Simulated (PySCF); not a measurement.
# Frequency calculation, with input and output: LaH$_{3}$O$_{3}$

- system: LaH$_{3}$O$_{3}$
- method: RKS-based PBE0, La lcecp-1-TZVP with ECP46, O def2-TZVP, H def2-TZVP; non-relativistic Hamiltonian with a scalar-relativistic core potential; density fitting (PySCF 2.14.0)

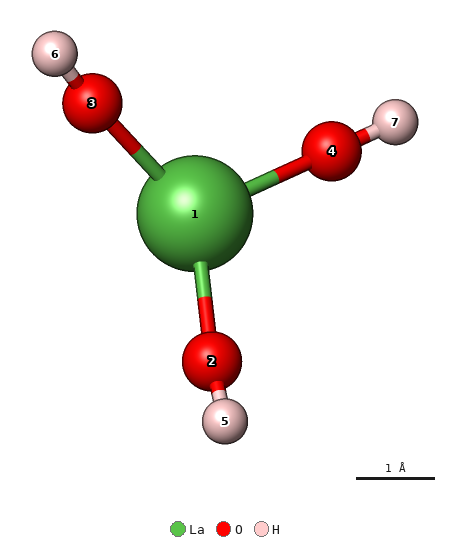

Figure 1. The structure as given in the input (ball-and-stick view, seen at a tilt; atoms are numbered from 1 in the order of the input). Sticks mark near contacts.

### The input
```python
from pyscf import gto, scf, dft
mol = gto.M(atom='''
La     0.136137     0.000000     0.000000
O     -0.274517     2.129389     0.000000
O     -0.274516    -1.064695     1.844105
O     -0.274516    -1.064695    -1.844105
H     -0.584788     3.031696     0.000000
H     -0.584787    -1.515848     2.625526
H     -0.584787    -1.515848    -2.625526''',
    basis={'La': 'lcecp-1-TZVP', 'O': 'def2-TZVP', 'H': 'def2-TZVP'},
    ecp={'La': 'lcecp-1-TZVP'},
    charge=0, spin=0)
mf = dft.RKS(mol, xc='PBE0')
mf.grids.atom_grid = (75, 302)
aux = {'La': 'AutoAux', 'O': 'def2-universal-JKFIT', 'H': 'def2-universal-JKFIT'}  # AutoAux: made from the orbital basis by basis_set_exchange (get_aux=1)
mf = mf.density_fit(auxbasis=aux)
mf.conv_tol = 1e-09
mf.diis_space = 10
mf.max_cycle = 60
mf.verbose = 4
mf.kernel()
```

The script is an equivalent of the set-up of the self-consistent field. The run itself was carried out by a driver, which started from the orbitals of the step before it where there was one and computed the further properties.

Launch command:
```bash
OMP_NUM_THREADS=4 python axn.py task.json out
```

### The program's output
```
init E= -259.098646255503
  HOMO = -0.283309610791484  LUMO = -0.0463350911867053  gap/eV = 6.44841
cycle= 1 E= -259.098646255504  delta_E= -1.25e-12  |g|= 1.14e-06  |ddm|= 1.68e-06
  HOMO = -0.283309442980511  LUMO = -0.046335183517364  gap/eV = 6.44840
Extra cycle  E= -259.098646255503  delta_E= 1.25e-12  |g|= 2.01e-06  |ddm|= 1.97e-06
converged SCF energy = -259.098646255503
```

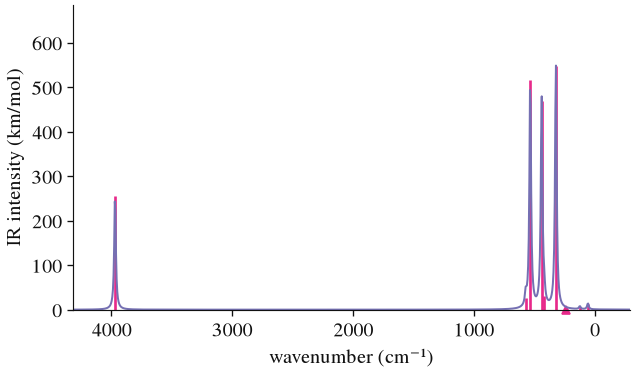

Figure 2. Harmonic infrared spectrum, unscaled: sticks (degenerate modes added up, dark ones marked on the axis) with a Lorentzian envelope of 16 cm⁻¹ full width, scaled to the tallest stick. 15 modes from 55 to 3970 cm⁻¹, none imaginary. The strongest line is at 321 cm⁻¹ (549 km/mol). All modes, in cm⁻¹ (km/mol): 55 (13.5), 122 (3.3), 122 (3.3), 235 (0.0), 321 (274), 321 (274), 418 (15.2), 418 (15.2), 439 (470), 533 (258), 533 (258), 570 (27), 3969 (118), 3969 (118), 3970 (18.8).

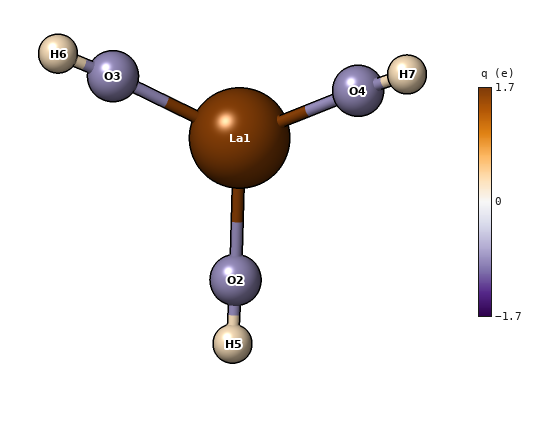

Figure 3. Mulliken charges, as the colour of each atom (ball-and-stick view, seen at a tilt; atoms are numbered from 1 in the order of the input; Mulliken charges depend strongly on the basis). By element: La +1.64, O −0.84 and H +0.29 e.

### Results in brief

| quantity | value |
| --- | --- |
| outcome | converged |
| total energy | −259.098646 hartree |
| HOMO | −7.71 eV |
| LUMO | −1.26 eV |
| zero-point energy | 0.036438 hartree |
| dipole moment | 1.66 D |
| wavenumbers, lowest and highest | 55 and 3970 cm⁻¹ |
| hardware | 4 threads of AMD EPYC (Zen 5), 16 GiB of memory available, shared host |
| wall time | 68 s (CPU time 4.4 min) |
| peak memory | 2.4 GiB |
